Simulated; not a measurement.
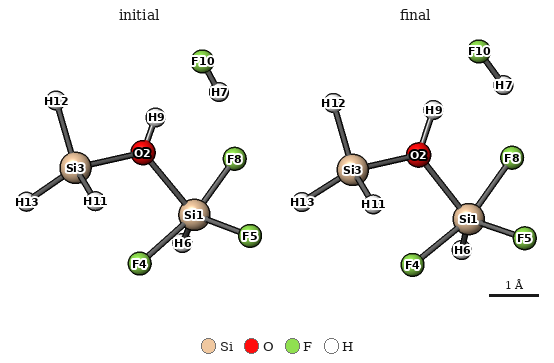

The structure of Si₂H₆OF₄ (started from a transition state, displaced along its imaginary mode) before (left) and after (right) a relaxation, at one scale.

A ball-and-stick model, seen at a tilt.

These are results of RKS PBE0-D4/def2-TZVP, not measurements. (force threshold 0.005 eV/Å; at most 200 steps)

Q: Describe what moved and what it gained.

A: The atom that moves furthest after the best rigid fit is H7 (0.24 Å). Largest moves by element: H 0.24 Å, F 0.21 Å, Si 0.11 Å, O 0.07 Å. Among the contacts that change: O2–H9 0.787 → 0.991 Å, H7–F10 0.769 → 0.956 Å, Si1–F8 1.554 → 1.703 Å, Si3–F4 2.590 → 2.522 Å. Among the angles between lasting bonds that change: Si1–O2–H9 112.6° → 117.7°, F5–Si1–H6 126.1° → 122.1°, Si3–O2–H9 122.6° → 119.2°. Over 8 accepted moves (9 points after the start) the energy falls by 306.6 kJ/mol. The largest force component goes from 15 to 0.0037 eV/Å. The line search rejected the trial step at point 3 of the run, counted from 0. The run took about 15 s of wall time on a shared GPU.

Hardware used: one NVIDIA H100 GPU, with 4 threads of AMD EPYC 7R13. The host and GPU were shared with other jobs. The program was a development build.
